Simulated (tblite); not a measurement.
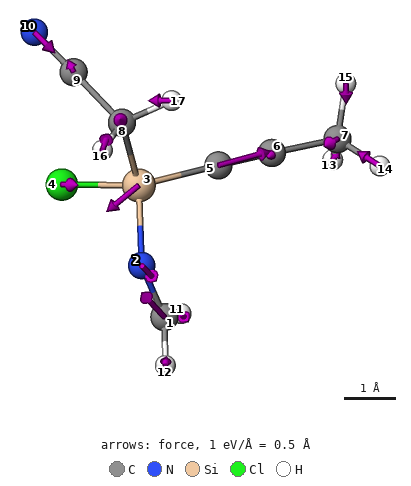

Starting geometry of C6H7ClN2Si with the computed forces as purple arrows. Style: ball-and-stick. Shown at a tilt.

These are results of tblite 0.8.0, GFN2-xTB geometry optimisation, gas phase, not measurements. 

Is this structure relaxed? If not, where do the atoms go?

Answer. It isn't relaxed: the largest force vector, on C5, is 2.47 eV/Å. The final displacements have little in common with the starting forces (cosine between the two patterns 0.16). After 144 geometry steps the energy has fallen by 10.5 kcal/mol. N10 moves most after the best rigid fit: 1.70 Å. Largest moves by element: N 1.70 Å, H 1.14 Å, C 0.83 Å, Si 0.26 Å, Cl 0.15 Å. Some distances before and after: Si3–Cl4 2.114 → 2.023 Å, N2–Si3 1.777 → 1.727 Å, C8–H16 1.139 → 1.091 Å, Si3–C8 1.876 → 1.920 Å. Bond angles that change, for instance: C1–N2–Si3 120.4° → 135.1°, N2–Si3–C5 111.3° → 119.2°, N2–Si3–Cl4 109.8° → 104.8°. Among other motions, groups turn about Si3–C8 by about 50°, N2–Si3 by about 40°. Cost: 2.5 s on 1 thread of Arm Neoverse N1 (shared host).
